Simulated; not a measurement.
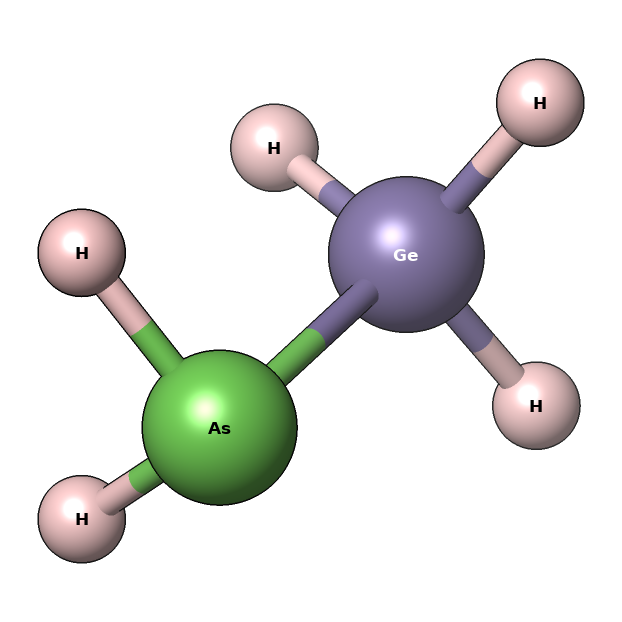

Every bond is drawn as one stick, whatever its order.

What is the molecular formula?

AsGeH₅, 7 atoms: 1 arsenic, 1 germanium and 5 hydrogen.

Count the bonded pairs by element.

3 Ge–H, 2 As–H, 1 As–Ge. Sticks follow a distance rule.

More results for the same structure follow; atom numbers are the same in all pictures, views and colours differ. The computed structure is the end point of a PBE0-D4/def2-TZVP optimisation.

Geometry

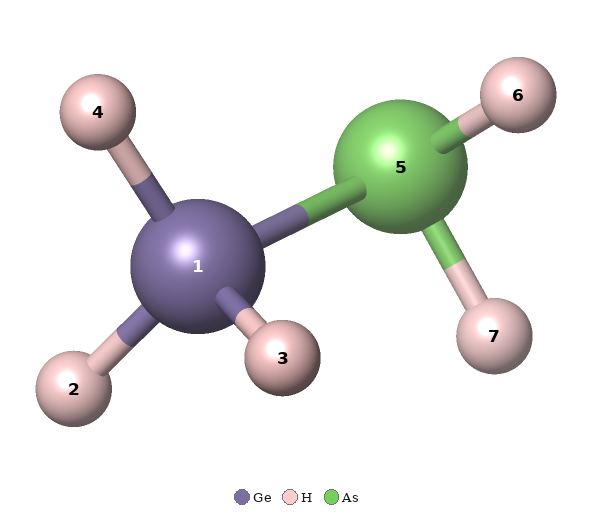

The atoms are numbered.

How are the neighbours of atom 1 arranged?

Ge1 has 4 neighbours (H2 at 1.54, H3 at 1.54, H4 at 1.54, As5 at 2.43 Å); the arrangement is tetrahedral.

Describe the coordination of atom 5.

As5 has 3 neighbours (Ge1 at 2.43, H6 at 1.52, H7 at 1.52 Å); the arrangement is trigonal pyramidal.

Electronic properties

Method: RKS PBE0-D4/def2-TZVP.

Give the dispersion correction at this level.

−10.1 kJ/mol.

Give the dipole moment at this level.

0.41 D.

Charges

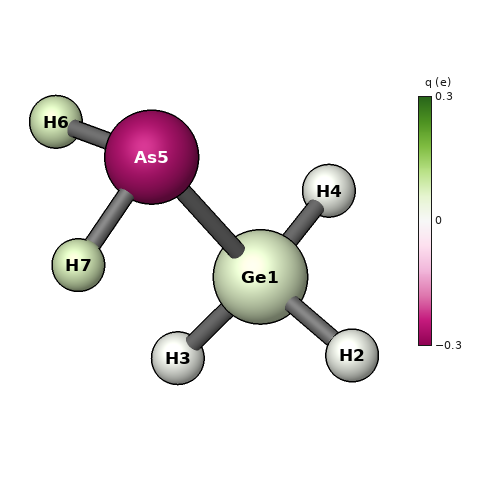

Atoms are coloured by their Mulliken charges. Properties computed with RKS PBE0-D4/def2-TZVP.

Which atom carries the highest charge (most positive or least negative)?

H6, H7 (0.08 e).

And the lowest?

As5 (−0.26 e).

List the Mulliken charges.

```
atom  value (e)
 Ge1       0.06
  H2       0.02
  H3       0.01
  H4       0.02
 As5      −0.26
  H6       0.08
  H7       0.08
```

Thermal motion

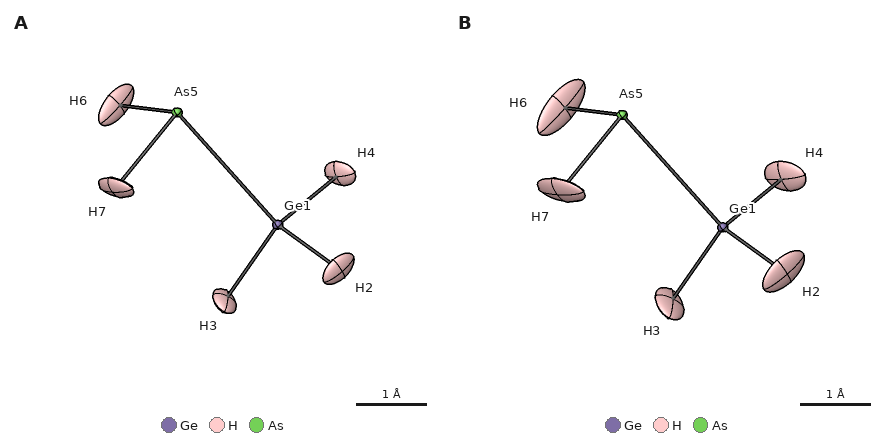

Displacement ellipsoids at the 50 % level, scaled by 0.7, from the internal vibrations of the free molecule (harmonic, no overall translation or rotation; no half-axis is drawn under 0.075 Å). Vibrations computed with RKS PBE0-D4/def2-TZVP. One panel is for 298 K, the other for 600 K.

Which panel is for 600 K?

B.

How much does the mean-square displacement of H6 grow, and why?

U_eq goes from 0.0540 to 0.0964 Å², a factor of 1.8. Modes below kT (417 cm⁻¹ at 600 K) grow about in proportion to T, and the lowest lies at 135 cm⁻¹; the mean-square amplitude of a mode is its zero-point value times coth(ħω/2kT), which comes close to 1 only above about 3kT.

Mulliken values depend strongly on the basis set and can even reverse the polarity of a bond.

Wall time of the runs with 7 atoms in the input: PBE0-D4/def2-TZVP relaxation, 3 s; PBE0-D4/def2-TZVP vibrational analysis, 24 s. They ran on 8 threads of Arm Neoverse V2. Launch command: `dft run in.yaml --threads 8 --pin off --events-out ev --progress --plain --max-ram 19148MiB`. The times give a sense of scale, and aren't a controlled comparison. The hosts were shared, so the times are rough. The program was a development build.
